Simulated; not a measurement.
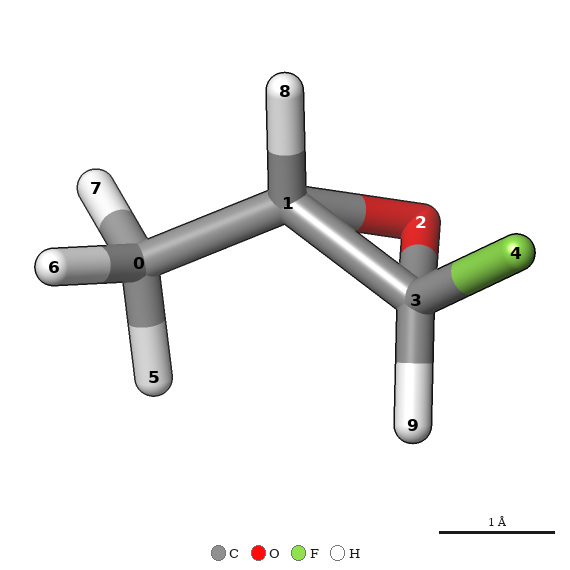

Starting geometry of the run. Atoms are numbered from 0, in the order of the input.

Input file:

```yaml
crystal:
  periodic: [false, false, false]
  atoms:
    - {symbol: C, position_ang: [-0.538811, 0.626896, 0.981929]}
    - {symbol: C, position_ang: [0.480001, -0.089733, 0.158947]}
    - {symbol: O, position_ang: [0.873876, 0.536641, -1.083833]}
    - {symbol: C, position_ang: [0.198524, -0.660211, -1.145181]}
    - {symbol: F, position_ang: [0.923664, -1.714864, -1.582886]}
    - {symbol: H, position_ang: [-1.366860, 0.976277, 0.363179]}
    - {symbol: H, position_ang: [-0.934047, -0.036895, 1.754746]}
    - {symbol: H, position_ang: [-0.091821, 1.492545, 1.476084]}
    - {symbol: H, position_ang: [1.323874, -0.526336, 0.689853]}
    - {symbol: H, position_ang: [-0.785202, -0.655518, -1.609837]}
basis:
  gaussian: {orbitals: def2-SVP}
magnetization: {spin_polarized: true, initial_magnetization: 0}
hamiltonian: {xc: {name: PBE}}
md: {timestep: 0.5 fs, n_steps: 20, ensemble: nvt_nose_hoover, temperature: 300, initial_velocities: maxwell_boltzmann, seed: 551}
```

It was started with:

```sh
dft run in.yaml --threads 4 --pin off --events-out ev --progress --plain --max-ram 10444MiB
```

Output (its end):

```
mean field -7940.30579573 eV, -291.8008558604 hartree, gradient 2.2e-5 eV, S^2 0.000000; 1 other end points of the search recorded, 0 dependent functions left out
the calculation of the forces begins
reference -7940.30582178 eV, -291.8008568177 hartree; 20, 20 occupied and 75, 75 virtual orbitals, 1055 factors
md step    20: t =    10.00 fs  T =   150.1 K  F+E_penalty+E_count = -7940.30579573 eV  E_kin = 0.155230 eV  conserved = -7940.15092144 eV  (32 SCF iters)
Total energy: -7940.30582178 eV, -291.8008568177 hartree
Atom 0 at    -0.544390     0.578992     0.976410 Å, force    -0.054920     0.614481     1.026777 eV/Å
Atom 1 at     0.461821    -0.109115     0.158381 Å, force    -0.149540     0.944700    -1.337116 eV/Å
Atom 2 at     0.901263     0.589910    -1.131953 Å, force    -0.306136    -0.808386     0.749622 eV/Å
Atom 3 at     0.223745    -0.622647    -1.174700 Å, force    -0.054641    -0.077756     0.755830 eV/Å
Atom 4 at     0.900333    -1.731486    -1.533582 Å, force     0.567046    -0.427543    -0.626402 eV/Å
Atom 5 at    -1.430297     0.972743     0.457030 Å, force    -0.097325    -0.051168    -0.271144 eV/Å
Atom 6 at    -0.856710    -0.101196     1.789864 Å, force    -0.253428    -0.148749     0.059560 eV/Å
Atom 7 at    -0.047473     1.418178     1.505364 Å, force    -0.130062     0.197952    -0.017817 eV/Å
Atom 8 at     1.269990    -0.543264     0.714311 Å, force     1.088142    -0.451307     0.370414 eV/Å
Atom 9 at    -0.801945    -0.674435    -1.533805 Å, force    -0.609135     0.207775    -0.709726 eV/Å
Dipole moment:    -0.340307    -0.020057     0.385612 e Å
```

The calculation finished and met its thresholds.

Timing: a run of the calculation behind this (10 atoms in its input) needed 28 s on 4 threads of Arm Neoverse V1. The host was shared with other jobs. The program was a development build.
